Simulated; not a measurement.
# Atomic calculation, with input and output: Ag (charge +1.25)

Ag with charge +1.25 in the configuration [Kr] 4d9.75 (4d: 5 up, 4.75 down). Computed at this level: scalar-relativistic Kohn-Sham, BLYP, spin-polarised, spherical densities, finite nucleus (the in-house radial solver).

The input:
```
Z 47
configuration [Kr] 4d5 4d4.75
relativity scalar-relativistic
functional b88,lyp
spin polarised
nucleus finite rms 4.5454 fm
c 137.035999084
```

Energies in input and log are in hartree, lengths in bohr (the nuclear radius in fm).

Log:
```
1s      1   1.0000        -931.41642883
2s      1   1.0000        -137.50245447
2p      1   3.0000        -123.39610082
3s      1   1.0000         -25.54543258
3p      1   3.0000         -20.91276115
3d      1   5.0000         -13.60202647
4s      1   1.0000          -3.92091925
4p      1   3.0000          -2.57934290
4d      1   5.0000          -0.69081280
1s      2   1.0000        -931.41643000
2s      2   1.0000        -137.50078811
2p      2   3.0000        -123.39482870
3s      2   1.0000         -25.54459187
3p      2   3.0000         -20.91180417
3d      2   5.0000         -13.60053931
4s      2   1.0000          -3.91436289
4p      2   3.0000          -2.57262025
4d      2   4.7500          -0.68467076
Etot -5316.0618135839
Ekin 5522.825080705851
Encl -12829.73386999916
Eh 2140.212941590481
Exc -149.36596588107315
err 1.612196313985016e-09
it 17
```

Orbitals:

```tsv
orbital	occupation	energy (eV)	⟨r⟩ (bohr)	outer maximum (bohr)
1s down	1	−25345.1	0.03111	0.0202
1s up	1	−25345.1	0.03111	0.0202
2s up	1	−3741.6	0.1349	0.114
2s down	1	−3741.6	0.1349	0.114
2p up	3	−3357.8	0.1177	0.0911
2p down	3	−3357.7	0.1177	0.0911
3s up	1	−695.127	0.3687	0.333
3s down	1	−695.104	0.3687	0.333
3p up	3	−569.065	0.3677	0.326
3p down	3	−569.039	0.3677	0.326
3d up	5	−370.130	0.3458	0.274
3d down	5	−370.090	0.3458	0.274
4s up	1	−106.694	0.9113	0.822
4s down	1	−106.515	0.9112	0.822
4p up	3	−70.187	0.9995	0.876
4p down	3	−70.005	0.9995	0.876
4d up	5	−18.798	1.369	1.03
4d down	4.75	−18.631	1.372	1.03
```

Slater integrals of the outer shells (hartree):

| integral | value |
| --- | --- |
| F0(4d,4d) | 0.6667 |
| F2(4d,4d) | 0.3262 |
| F4(4d,4d) | 0.2114 |
| F0(4d,4p) | 0.7605 |
| F2(4d,4p) | 0.3682 |
| G1(4d,4p) | 0.4612 |
| G3(4d,4p) | 0.2804 |
| F0(4d,4s) | 0.7846 |

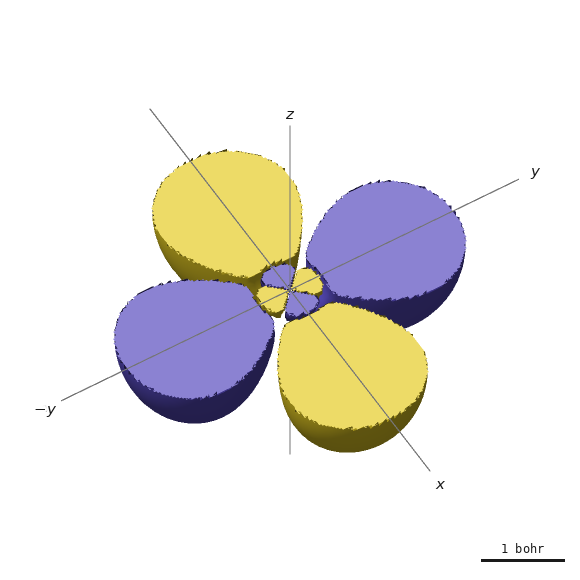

One occupied orbital of down spin is shown. The surface of constant |ψ| that holds about 85 % of the electron is drawn, yellow where ψ is positive and blue where it is negative, with the half in front of the xy plane cut away and the cut face painted. The radial function comes from the spherical calculation and is multiplied by a real spherical harmonic; the overall sign is chosen so that the largest lobe of P(r) is positive; at the scalar-relativistic level it is the large component. It is 4d(x²−y²) of down spin. It has two nodal planes at 45° to x and y and 1 radial node, at r = 0.431 bohr. The outermost maximum of P² lies at 1.03 bohr, ⟨r⟩ = 1.37 bohr, 90 % of the charge lies within 2.20 bohr, and the eigenvalue is −18.6 eV, with 4.75 electrons in the shell for this spin.

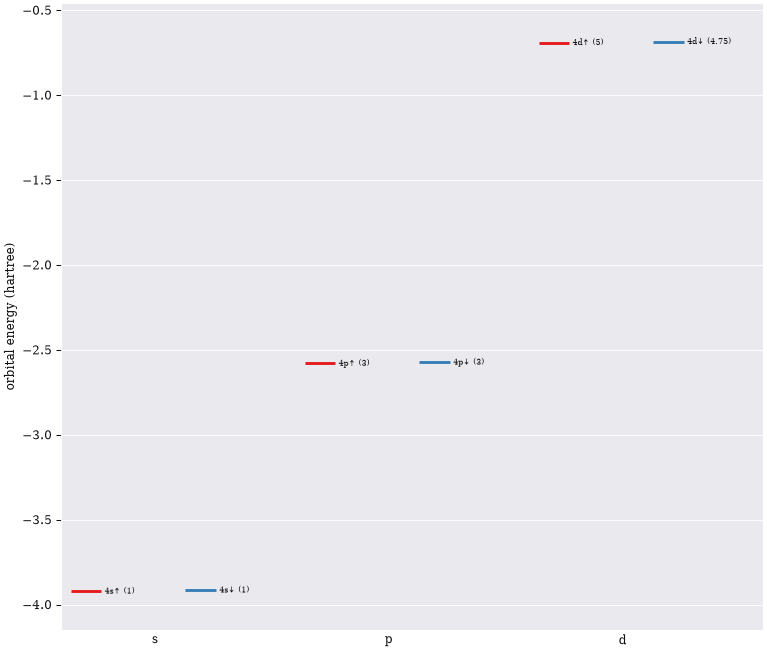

The outer levels are drawn by angular momentum (occupations in brackets, up spins at the left of each column and down spins at the right). The highest occupied level is 4d down at −0.685 hartree. From the top down the occupied levels run 4d down (−0.685 hartree), 4d up (−0.691 hartree), 4p down (−2.57 hartree), 4p up (−2.58 hartree), 4s down (−3.91 hartree), 4s up (−3.92 hartree). The largest exchange splitting (down less up) among the shells drawn in both spins is that of 4p, 0.00672 hartree.

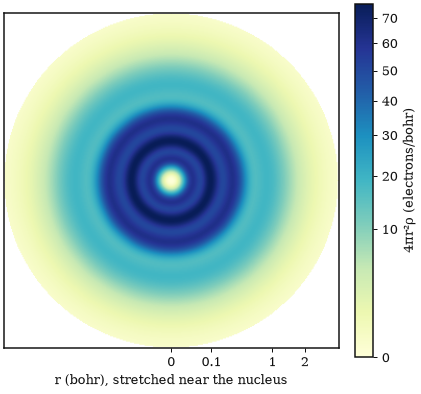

The radial density 4πr²ρ as a disc about the nucleus, with the radius drawn as r to the power 0.4. There are 4 maxima, at r = 0.0218, 0.0966, 0.289 and 0.872 bohr, parted by minima at 0.0431, 0.188 and 0.649 bohr, inside which lie 2.0, 11.1 and 29.0 electrons.

Summary:

| quantity | value |
| --- | --- |
| outcome | converged |
| total energy | −5316.0618 hartree |
| kinetic energy | 5522.8251 hartree |
| electron–nucleus energy | −12829.7339 hartree |
| Hartree energy | 2140.2129 hartree |
| exchange–correlation energy | −149.365966 hartree |
| radius at density 0.001 e/bohr³ | 3.53 bohr |
| SCF iterations | 17 |
| hardware | 1 CPU thread, shared host |

Time and hardware: the run behind this took 0.26 s (wall time) on one thread (processor not recorded).
